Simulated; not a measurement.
# TiAs2: one candidate structure, part 2 of 4

Aim: relax TiAs2 from this start, Fe2P type (P-62m, No. 189), and see where it ends.

DFT PBE, scalar-relativistic, plane waves, PAW. Earlier steps stand in the parts before.

**3. A loose first relaxation**

input.yaml

```yaml
crystal:
  lattice:
    - [6.5988645062, 0.0, 0.0]
    - [-3.2994322531, 5.7147842985, 0.0]
    - [0.0, 0.0, 3.8591627492]
  atoms:
    - { symbol: Ti, position: [0.3333333333, 0.6666666667, 0.0] }
    - { symbol: Ti, position: [0.6666666667, 0.3333333333, 0.0] }
    - { symbol: Ti, position: [0.0, 0.0, 0.5] }
    - { symbol: As, position: [0.256005, 0.0, 0.0] }
    - { symbol: As, position: [0.743995, 0.743995, 0.0] }
    - { symbol: As, position: [0.0, 0.256005, 0.0] }
    - { symbol: As, position: [0.589005, 0.0, 0.5] }
    - { symbol: As, position: [0.410995, 0.410995, 0.5] }
    - { symbol: As, position: [0.0, 0.589005, 0.5] }
basis:
  ecutwfc: 420
kpoints:
  mp_grid: { grid: [3, 3, 4] }
hamiltonian:
  xc: pbe
scf:
  occupations: { method: gaussian, width: 0.1 }
  lower_state_search: "off"
output:
  forces: true
  stress: true
  eigenvalues: true
relax:
  adjacent_minimum: "off"
  f_tol: 0.04
  max_steps: 70
  cell: { stress_tol: 0.4 }
```

The run is started by

```bash
$ dft run input.yaml --threads 1 --pin off --max-ram 2560MiB --backend cpu --events-out ev --progress --plain --runs-dir out
```

Log:

```text
Warning: RAYON_NUM_THREADS=1 ignored (pool sized by the plan → 1); use --threads N
Engine: dft, aarch64-unknown-linux-gnu
Pseudopotentials: kind: paw
Pseudopotential: Ti, paw, valence charge 12, recommended cutoff 420 eV (normal), Ti.paw
Pseudopotential: As, paw, valence charge 15, recommended cutoff 420 eV (normal), As.paw
Functional definition: PBE
  parameter kappa = 0.804
  parameter beta = 0.06672455060314922
  exchange = pbe_x(kappa = kappa, mu = beta*pi^2/3)
  correlation = pbe_c(beta = beta)
Crystal: 9 atoms, lattice volume = 145.533 Å³
Basis set: ecut = 420 eV, 2809 PW (Γ), exchange–correlation on 90×90×54 points (8 copies of the dense FFT grid, shifted against one another)
Bands: 76, of which v1, the nominal top of the filled ones, is band 63 counted from 1 (62 counted from 0)
Symmetry: 12 space group operations
Space group: P-62m (ITA 189), of the structure as read, at distance tolerance 5.3e-5 Å
k-points: 9 of 36 (time reversal used)
Non-local potential: Ti, projectors of the file, l = 0: 3, l = 1: 2, l = 2: 3, l = 3: 1
Non-local potential: As, projectors of the file, l = 0: 2, l = 1: 2, l = 2: 3, l = 3: 1
PAW form: soft (Blöchl's): semilocal exchange-correlation on the pseudo side does not see the compensation charge
PAW one-centre angular grid: Ti, 590 points (default); XC on 64 Gauss nodes
PAW one-centre angular grid: As, 590 points (default); XC on 64 Gauss nodes
Initial density: superposition of atomic densities (neutral atoms: chi_scale 0, normalization atom), corrected by the library's trained network
Initial wavefunctions: pseudopotential atomic-orbital guess
Functional: x = pbe(κ = 0.804, μ = 0.2195149727645171), c = pbe(β = 0.06672455060314922)
SCF iter   1: F=—  HF=-36637.884519 eV  |F-HF|=—  |Δ(HF+E_count)|=         —  Δρ=6.64e-3  dr2=5.91e-2  ethr=1.77e-3  ⟨swp⟩=5.4  Hψ=2422  notcnv=0
preconditioner: auto → Kerker (q_TF=auto, 2.664 Å⁻¹)  [metal: Δε(μ)=0.024 eV  Ē_g=7.093 eV  σ=0.100 eV  W_gap=0.14  n_scr=44 (ndim 8)  ℏωp=19.9 eV  f_vac=0.000  D(μ)=6.56/eV (n_scr^D=56)]
SCF iter   2: F=—  HF=-36637.884319 eV  |F-HF|=—  |Δ(HF+E_count)|=   2.00e-4  Δρ=3.88e-3  dr2=2.13e-2  ethr=4.69e-5  ⟨swp⟩=1.0  Hψ=792  notcnv=0
SCF iter   3: F=—  HF=-36637.885606 eV  |F-HF|=—  |Δ(HF+E_count)|=   1.29e-3  Δρ=5.11e-4  dr2=5.10e-4  ethr=1.69e-5  ⟨swp⟩=2.0  Hψ=725  notcnv=0
SCF iter   4: F=—  HF=-36637.885361 eV  |F-HF|=—  |Δ(HF+E_count)|=   2.45e-4  Δρ=2.41e-4  dr2=9.12e-5  ethr=4.05e-7  ⟨swp⟩=2.0  Hψ=1191  notcnv=0
SCF iter   5: F=—  HF=-36637.885386 eV  |F-HF|=—  |Δ(HF+E_count)|=   2.49e-5  Δρ=8.21e-5  dr2=9.53e-6  ethr=7.24e-8  ⟨swp⟩=2.0  Hψ=770  notcnv=0
SCF iter   6: F=—  HF=-36637.885385 eV  |F-HF|=—  |Δ(HF+E_count)|=   1.34e-7  Δρ=1.75e-5  dr2=6.45e-7  ethr=7.56e-9  ⟨swp⟩=2.8  Hψ=1216  notcnv=0
SCF iter   7: F=-36637.885385 eV  HF=-36637.885385 eV  |F-HF|=4.73e-8  |Δ(HF+E_count)|=   1.00e-8  Δρ=4.37e-6  dr2=3.56e-8  ethr=7.94e-11  ⟨swp⟩=8.1  Hψ=2820  notcnv=0
SCF 1 converged in 7 iterations: F = -36637.885385 eV  dr2 = 3.56e-8
relax step   1: F+E_penalty+E_count = -36637.88538543 eV  Δ(F+E_penalty+E_count) = +0.000e0 eV  max|allowed force component| = 4.051e-1 eV/Å  Δτ_max = 0.0000 Å  P = +12.807 GPa  Ω = 145.533 Å³  (7 SCF iters, dr2 threshold 1.00e-7 eV, accepted)
Crystal: 9 atoms, lattice volume = 157.292 Å³
Basis set: ecut = 420 eV, 3055 PW (Γ), exchange–correlation on 90×90×54 points (8 copies of the dense FFT grid, shifted against one another)
Initial density: handed on by an earlier stage of this run
Initial wavefunctions: those handed on with the density
iter 1 solved again at ethr=4.09e-4 eV; its pass at ethr=3.10e-3 eV (dr2=5.16e-1 eV) is discarded
SCF iter   1: F=—  HF=-36639.180410 eV  |F-HF|=—  |Δ(HF+E_count)|=         —  Δρ=1.33e-2  dr2=5.13e-1  ethr=4.09e-4  ⟨swp⟩=1.0  Hψ=3661  notcnv=0
preconditioner: auto → Kerker (q_TF=auto, 2.629 Å⁻¹)  [metal: Δε(μ)=0.081 eV  Ē_g=6.854 eV  σ=0.100 eV  W_gap=0.37  n_scr=44 (ndim 8)  ℏωp=19.2 eV  f_vac=0.000  D(μ)=6.40/eV (n_scr^D=56)]
SCF iter   2: F=—  HF=-36639.123134 eV  |F-HF|=—  |Δ(HF+E_count)|=   5.73e-2  Δρ=6.65e-3  dr2=1.41e-1  ethr=4.07e-4  ⟨swp⟩=2.1  Hψ=834  notcnv=0
SCF iter   3: F=—  HF=-36639.100767 eV  |F-HF|=—  |Δ(HF+E_count)|=   2.24e-2  Δρ=1.19e-3  dr2=3.32e-3  ethr=1.12e-4  ⟨swp⟩=2.0  Hψ=912  notcnv=0
SCF iter   4: F=—  HF=-36639.100816 eV  |F-HF|=—  |Δ(HF+E_count)|=   4.87e-5  Δρ=3.68e-4  dr2=3.22e-4  ethr=2.63e-6  ⟨swp⟩=2.0  Hψ=1225  notcnv=0
SCF iter   5: F=—  HF=-36639.100434 eV  |F-HF|=—  |Δ(HF+E_count)|=   3.81e-4  Δρ=2.18e-4  dr2=1.32e-4  ethr=2.56e-7  ⟨swp⟩=2.0  Hψ=1223  notcnv=0
SCF iter   6: F=—  HF=-36639.100329 eV  |F-HF|=—  |Δ(HF+E_count)|=   1.06e-4  Δρ=6.81e-5  dr2=1.14e-5  ethr=1.05e-7  ⟨swp⟩=2.0  Hψ=840  notcnv=0
SCF iter   7: F=-36639.100328 eV  HF=-36639.100329 eV  |F-HF|=4.26e-7  |Δ(HF+E_count)|=   9.64e-8  Δρ=1.98e-5  dr2=7.72e-7  ethr=7.14e-10  ⟨swp⟩=5.8  Hψ=3200  notcnv=0
SCF 2 converged in 7 iterations: F = -36639.100328 eV  dr2 = 7.72e-7
relax step   2: F+E_penalty+E_count = -36639.10032830 eV  Δ(F+E_penalty+E_count) = -1.215e0 eV  max|allowed force component| = 1.370e-1 eV/Å  Δτ_max = 0.0612 Å  P = +1.195 GPa  Ω = 157.292 Å³  energy of the carried Pulay correction = -1.988e-3 eV  (7 SCF iters, dr2 threshold 9.00e-7 eV, accepted)
Crystal: 9 atoms, lattice volume = 156.718 Å³
Basis set: ecut = 420 eV, 3067 PW (Γ), exchange–correlation on 90×90×54 points (8 copies of the dense FFT grid, shifted against one another)
iter 1 solved again at ethr=6.34e-5 eV; its pass at ethr=3.10e-3 eV (dr2=7.98e-2 eV) is discarded
SCF iter   1: F=—  HF=-36639.480203 eV  |F-HF|=—  |Δ(HF+E_count)|=         —  Δρ=6.26e-3  dr2=7.99e-2  ethr=6.34e-5  ⟨swp⟩=2.0  Hψ=3746  notcnv=0
preconditioner: auto → Kerker (q_TF=auto, 2.631 Å⁻¹)  [metal: Δε(μ)=0.029 eV  Ē_g=6.766 eV  σ=0.100 eV  W_gap=0.16  n_scr=44 (ndim 8)  ℏωp=19.2 eV  f_vac=0.000  D(μ)=7.18/eV (n_scr^D=68)]
SCF iter   2: F=—  HF=-36639.463757 eV  |F-HF|=—  |Δ(HF+E_count)|=   1.64e-2  Δρ=3.80e-3  dr2=3.33e-2  ethr=6.34e-5  ⟨swp⟩=1.0  Hψ=684  notcnv=0
SCF iter   3: F=—  HF=-36639.453564 eV  |F-HF|=—  |Δ(HF+E_count)|=   1.02e-2  Δρ=5.90e-4  dr2=7.56e-4  ethr=2.64e-5  ⟨swp⟩=2.0  Hψ=891  notcnv=0
SCF iter   4: F=—  HF=-36639.453555 eV  |F-HF|=—  |Δ(HF+E_count)|=   9.56e-6  Δρ=2.71e-4  dr2=1.56e-4  ethr=6.00e-7  ⟨swp⟩=2.2  Hψ=1239  notcnv=0
SCF iter   5: F=—  HF=-36639.453463 eV  |F-HF|=—  |Δ(HF+E_count)|=   9.18e-5  Δρ=1.18e-4  dr2=4.34e-5  ethr=1.24e-7  ⟨swp⟩=2.0  Hψ=1187  notcnv=0
SCF iter   6: F=—  HF=-36639.453449 eV  |F-HF|=—  |Δ(HF+E_count)|=   1.35e-5  Δρ=3.81e-5  dr2=1.82e-6  ethr=3.44e-8  ⟨swp⟩=2.0  Hψ=950  notcnv=0
SCF iter   7: F=-36639.453450 eV  HF=-36639.453450 eV  |F-HF|=2.62e-7  |Δ(HF+E_count)|=   7.24e-7  Δρ=1.15e-5  dr2=3.35e-7  ethr=7.14e-10  ⟨swp⟩=7.8  Hψ=3402  notcnv=0
SCF 3 converged in 7 iterations: F = -36639.453450 eV  dr2 = 3.35e-7
relax step   3: F+E_penalty+E_count = -36639.45344975 eV  Δ(F+E_penalty+E_count) = -3.531e-1 eV  max|allowed force component| = 3.484e-1 eV/Å  Δτ_max = 0.0461 Å  P = +0.385 GPa  Ω = 156.718 Å³  energy of the carried Pulay correction = -1.894e-3 eV  (7 SCF iters, dr2 threshold 9.00e-7 eV, accepted)
[... 12 lines left out ...]
relax step   4: F+E_penalty+E_count = -36639.56658408 eV  Δ(F+E_penalty+E_count) = -1.131e-1 eV  max|allowed force component| = 9.300e-2 eV/Å  Δτ_max = 0.0093 Å  P = +0.203 GPa  Ω = 155.799 Å³  energy of the carried Pulay correction = -1.744e-3 eV  (7 SCF iters, dr2 threshold 9.00e-7 eV, accepted)
[... 11 lines left out ...]
relax step   5: F+E_penalty+E_count = -36639.57094200 eV  Δ(F+E_penalty+E_count) = -4.358e-3 eV  max|allowed force component| = 9.500e-3 eV/Å  Δτ_max = 0.0018 Å  P = +0.086 GPa  Ω = 155.690 Å³  energy of the carried Pulay correction = -1.726e-3 eV  (6 SCF iters, dr2 threshold 8.45e-7 eV, accepted)
Basis set: ecut = 420 eV, 3023 PW (Γ), exchange–correlation on 100×100×48 points (8 copies of the dense FFT grid, shifted against one another)
Initial wavefunctions: pseudopotential atomic-orbital guess (no wavefunctions were taken with the density)
iter 1 solved again at ethr=3.76e-8 eV; its pass at ethr=3.10e-3 eV (dr2=4.73e-5 eV) is discarded
SCF iter   1: F=—  HF=-36639.586498 eV  |F-HF|=—  |Δ(HF+E_count)|=         —  Δρ=4.12e-4  dr2=2.11e-5  ethr=3.76e-8  ⟨swp⟩=2.4  Hψ=3794  notcnv=0
preconditioner: auto → Kerker (q_TF=auto, 2.634 Å⁻¹)  [metal: Δε(μ)=0.102 eV  Ē_g=6.803 eV  σ=0.100 eV  W_gap=0.45  n_scr=44 (ndim 8)  ℏωp=19.3 eV  f_vac=0.000  D(μ)=6.33/eV (n_scr^D=56)]
SCF iter   2: F=—  HF=-36639.586799 eV  |F-HF|=—  |Δ(HF+E_count)|=   3.02e-4  Δρ=2.16e-4  dr2=7.46e-6  ethr=1.67e-8  ⟨swp⟩=2.0  Hψ=1254  notcnv=0
SCF iter   3: F=—  HF=-36639.586936 eV  |F-HF|=—  |Δ(HF+E_count)|=   1.36e-4  Δρ=3.69e-5  dr2=7.88e-7  ethr=5.92e-9  ⟨swp⟩=2.0  Hψ=1253  notcnv=0
SCF iter   4: F=—  HF=-36639.586937 eV  |F-HF|=—  |Δ(HF+E_count)|=   1.79e-6  Δρ=6.12e-6  dr2=4.67e-8  ethr=6.26e-10  ⟨swp⟩=2.0  Hψ=1227  notcnv=0
SCF iter   5: F=—  HF=-36639.586937 eV  |F-HF|=—  |Δ(HF+E_count)|=   2.88e-9  Δρ=3.13e-6  dr2=1.32e-8  ethr=3.71e-11  ⟨swp⟩=2.0  Hψ=1226  notcnv=0
SCF iter   6: F=-36639.586937 eV  HF=-36639.586937 eV  |F-HF|=3.35e-10  |Δ(HF+E_count)|=   3.91e-9  Δρ=5.16e-7  dr2=6.12e-10  ethr=4.57e-12  ⟨swp⟩=4.0  Hψ=2012  notcnv=0
SCF 6 converged in 6 iterations: F = -36639.586937 eV  dr2 = 6.12e-10
relax step   6: F+E_penalty+E_count = -36639.58693731 eV  Δ(F+E_penalty+E_count) = -1.600e-2 eV  max|allowed force component| = 1.086e-2 eV/Å  Δτ_max = 0.0000 Å  P = +0.321 GPa  Ω = 155.690 Å³  stress off target by 3.41e-1 GPa  SCF on the basis re-selected at this cell (its energy is not comparable with the rows above)  (6 SCF iters)
basis re-selected at this cell: Δ(F+E_penalty+E_count) = -1.600e-2 eV, ΔP = +0.235 GPa vs the last step (what re-selecting the basis moved, of the pressure what is left beyond the Pulay correction that the steps carried, after the strain that the cell walked since its last selection, with what the two solves' SCF thresholds leave and, on support functions, any second-order correction that the steps lacked; it is no measure of the basis error at this ecutwfc). The dense FFT grid was sized anew with the basis: this SCF ran on 50×50×24 points, the steps before it on 45×45×27, so part of this shift can come from that change (see relax.cell in the input reference). This SCF's stress stands 3.41e-1 GPa from its target on what of the cell is left free (relax.cell.stress_tol is 4.00e-1 GPa) and its largest allowed force component is 1.09e-2 eV/Å (relax.f_tol is 4.00e-2 eV/Å): within both
SCF converged after 6 iterations
Free energy (F): -36639.586937 eV
Harris-Foulkes:  -36639.586937 eV  (|F-HF|=3.35e-10)
Internal energy: -36639.555337 eV  (E = F + TS)
E sigma→0 (E₀):  -36639.571137 eV
Entropy (-TS):   -0.031601 eV (-3.511 meV/atom)
Fermi energy:    13.486204 eV
--- Per-component energies (eV) ---
  E_band       = -1567.696831
  E_kinetic    = 1440.515065
  E_local      = -10888.543214  (includes V_loc(G=0)·N_el)
  E_nonlocal   = -3998.511350
  E_hartree    = 5923.425183
  E_xc         = -772.586700
  E_vxc        = -848.224999  (∫ρ·V_xc dr)
  E_paw        = -14153.599808  (= ΣΔE_a)
  E_vpaw       = 880.215142  (= ΣTr[D̂ρ^β])
  E_aug_tail   = 0.000449  (compensation charges beyond the density's cutoff)
  E_ewald      = -14190.254962
  E_smearing   = -0.031601  (= −TS)
  E_closure    = 0.000000  (closes the sum)
  Σ components = -36639.586937   (vs F -36639.586937, Δ=0.00e0)
--- Forces (eV/Å), atoms counted from 1 ---
  atom   1  Ti    -0.00000000     0.00000000     0.00000000
  atom   2  Ti    -0.00000000     0.00000000     0.00000000
  atom   3  Ti     0.00000000     0.00000000     0.00000000
  atom   4  As    -0.01086005     0.00000000     0.00000000
  atom   5  As     0.00543002     0.00940508     0.00000000
  atom   6  As     0.00543002    -0.00940508     0.00000000
  atom   7  As     0.00551217     0.00000000     0.00000000
  atom   8  As    -0.00275608    -0.00477368     0.00000000
  atom   9  As    -0.00275608     0.00477368     0.00000000
  max |Σ_I F_I| component: 3.38e-17 eV/Å
--- Stress (GPa, compression-positive) ---
        0.340955      -0.000000       0.000000
        0.000000       0.340955       0.000000
        0.000000       0.000000       0.279634
  P = ⅓ Tr σ = 0.3205 GPa (3.205 kbar)
--- Band table (eV; the first three rows and the last of 9) ---
  k-point 0: bands = ["-43.5945", "-43.5939", "-43.1228", "-22.0534", "-22.0534", "-22.0526", "-22.0485", "-22.0478", "-22.0478", "-21.9921", "-21.9870", "-21.9870", "-21.9840", "-21.9840", "-21.9823", "-21.9629", "-21.9628", "-21.9628", "-21.8372", "-21.8372", "-21.8335", "-21.8250", "-21.8250", "-21.8240", "-21.8141", "-21.8082", "-21.8082", "-21.8034", "-21.8034", "-21.7980", "-21.7889", "-21.7848", "-21.7848", "-19.8631", "-19.8575", "-19.8518", "-19.8518", "-19.8395", "-19.8395", "-19.4143", "-19.4132", "-19.4132", "-0.2322", "2.2358", "2.2358", "2.5180", "2.5180", "4.6034", "7.6237", "8.7017", "9.6580", "9.6580", "12.0497", "12.1851", "12.1851", "12.2566", "12.6444", "12.6569", "12.6569", "12.6714", "12.6714", "12.7872", "12.7872", "13.1451", "14.2741", "14.2741", "14.5856", "14.5856", "15.4627", "15.4627", "16.0098", "16.0098", "17.1008", "17.1008", "17.1256", "17.2094"]
  k-point 1: bands = ["-43.5919", "-43.5914", "-43.1198", "-22.0505", "-22.0505", "-22.0496", "-22.0493", "-22.0489", "-22.0489", "-21.9909", "-21.9906", "-21.9906", "-21.9836", "-21.9836", "-21.9830", "-21.9625", "-21.9616", "-21.9616", "-21.8331", "-21.8331", "-21.8312", "-21.8264", "-21.8264", "-21.8254", "-21.8111", "-21.8080", "-21.8080", "-21.8073", "-21.8073", "-21.7980", "-21.7890", "-21.7836", "-21.7836", "-19.8987", "-19.8947", "-19.8462", "-19.8462", "-19.8342", "-19.8342", "-19.4624", "-19.4039", "-19.4039", "0.4961", "2.7243", "2.7243", "2.9541", "2.9541", "4.4210", "8.3747", "8.4472", "9.7456", "9.7456", "9.8794", "9.8794", "10.4942", "10.4942", "11.2031", "11.9957", "12.5723", "12.7356", "12.7356", "13.0585", "13.0585", "13.6940", "13.6940", "14.4827", "14.9507", "15.0333", "15.0333", "15.3333", "15.3333", "16.3176", "16.3176", "16.6846", "16.8539", "17.2491"]
  k-point 2: bands = ["-43.5894", "-43.5889", "-43.1169", "-22.0504", "-22.0503", "-22.0503", "-22.0472", "-22.0472", "-22.0465", "-21.9941", "-21.9941", "-21.9894", "-21.9839", "-21.9834", "-21.9834", "-21.9621", "-21.9603", "-21.9603", "-21.8288", "-21.8286", "-21.8286", "-21.8278", "-21.8278", "-21.8268", "-21.8120", "-21.8120", "-21.8073", "-21.8073", "-21.8067", "-21.7980", "-21.7905", "-21.7823", "-21.7823", "-19.9340", "-19.9318", "-19.8409", "-19.8409", "-19.8287", "-19.8287", "-19.5101", "-19.3947", "-19.3947", "2.3718", "2.5794", "3.4822", "3.4822", "3.4908", "3.4908", "8.1280", "8.1280", "8.1856", "8.1856", "9.0640", "10.1669", "10.2843", "11.2023", "11.7148", "11.7148", "12.2161", "12.2161", "12.5155", "12.5155", "12.7657", "12.8648", "12.8648", "12.9306", "14.7827", "14.7827", "15.3792", "15.3792", "15.6975", "15.9238", "15.9341", "17.0491", "17.0491", "17.0941"]
  k-point 8: bands = ["-43.5891", "-43.5891", "-43.1169", "-22.0504", "-22.0502", "-22.0502", "-22.0470", "-22.0470", "-22.0465", "-21.9934", "-21.9919", "-21.9919", "-21.9842", "-21.9834", "-21.9834", "-21.9611", "-21.9611", "-21.9601", "-21.8312", "-21.8284", "-21.8284", "-21.8278", "-21.8278", "-21.8255", "-21.8128", "-21.8128", "-21.8057", "-21.8050", "-21.8050", "-21.8026", "-21.7914", "-21.7819", "-21.7819", "-19.9329", "-19.9329", "-19.8433", "-19.8348", "-19.8348", "-19.8262", "-19.5100", "-19.3946", "-19.3946", "2.8278", "3.0797", "3.0797", "3.1725", "3.1725", "3.2585", "8.3136", "8.3928", "8.3928", "8.7129", "9.0534", "9.0534", "11.0515", "11.1473", "11.1473", "11.5260", "11.5260", "11.9000", "12.1169", "12.8103", "12.8103", "13.6483", "13.6483", "14.0656", "15.4124", "15.5669", "15.5669", "15.6622", "15.6622", "15.8427", "16.3351", "16.3351", "16.5284", "16.8013"]
--- Relaxed structure (5 steps of the walk, 5 accepted, 1 SCFs on fresh bases) ---
  F+E_penalty+E_count = -36639.58693731 eV   max|allowed force component| = 1.086e-2 eV/Å   (the final SCF, on the basis selected at the relaxed cell)
  cell:  # Å, volume = 155.6898 Å³
    - [7.240944162973963, 0.0, 0.0]
    - [-3.6204720814869815, 6.2708415925201, 0.0]
    - [0.0, 0.0, 3.4287753489521062]
  atoms:
    - { symbol: Ti, position: [0.33333333333333337, 0.6666666666666669, 0.0] }
    - { symbol: Ti, position: [0.6666666666666667, 0.3333333333333333, 0.0] }
    - { symbol: Ti, position: [-2.6157141724885963e-19, -2.5295843572375833e-19, 0.5] }
    - { symbol: As, position: [0.2695173942726703, -2.5295843572375848e-19, 0.0] }
    - { symbol: As, position: [0.7304826057273297, 0.7304826057273298, 0.0] }
    - { symbol: As, position: [2.7755575615628914e-17, 0.26951739427267035, 0.0] }
    - { symbol: As, position: [0.6035975424800484, -2.5295843572375848e-19, 0.5] }
    - { symbol: As, position: [0.39640245751995157, 0.39640245751995157, 0.5] }
    - { symbol: As, position: [5.551115123125783e-17, 0.6035975424800485, 0.5] }
```

Wall time 93 s (1 thread of Arm Neoverse V1, shared host); peak memory 0.42 GiB.

Relaxation path:

| step | E - E(step 1) (eV/cell) | largest force component (eV/Å) | pressure (GPa) | volume (Å³) |
| --- | --- | --- | --- | --- |
| 1 | 0.0000 | 0.4051 | 12.81 | 145.53 |
| 2 | -1.2149 | 0.1370 | 1.19 | 157.29 |
| 3 | -1.5681 | 0.3484 | 0.39 | 156.72 |
| 4 | -1.6812 | 0.0930 | 0.20 | 155.80 |
| 5 | -1.6856 | 0.0095 | 0.09 | 155.69 |
| 6 | -1.7016 | 0.0109 | 0.32 | 155.69 |

Step 1 is the start. Step 6 repeats the geometry before it on a plane-wave basis chosen anew for that cell, so its energy need not be comparable with the rows above.

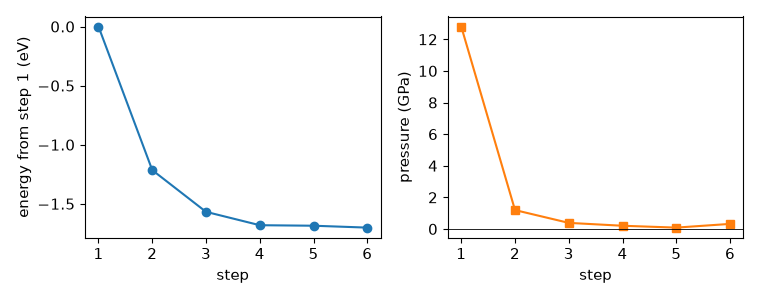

Energy and pressure along the relaxation.

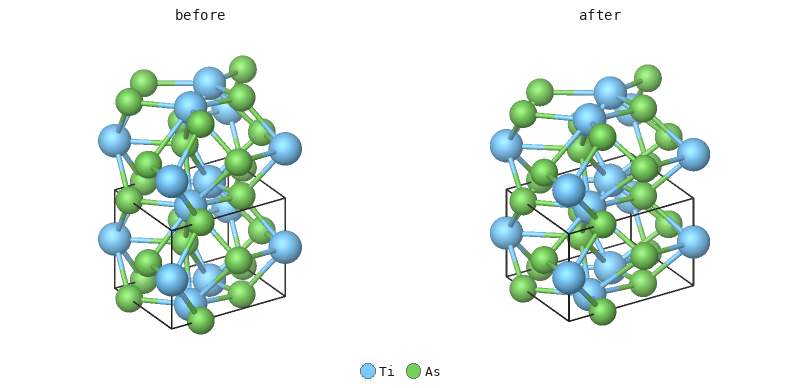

Before and after, at one scale.

|  | before | after | change |
| --- | --- | --- | --- |
| a (Å) | 6.599 | 7.241 | +9.7 % |
| b (Å) | 6.599 | 7.241 | +9.7 % |
| c (Å) | 3.859 | 3.429 | -11.2 % |
| volume (Å³/atom) | 16.17 | 17.30 | +7.0 % |
| shortest distance (Å) | 2.494 | 2.598 | +4.1 % |
| space group (0.01 Å) | P-62m | P-62m | same |

Forces and stress were held to the start's 12 operations: a distortion of lower symmetry was not tested.

(Continued in part 3 of 4.)
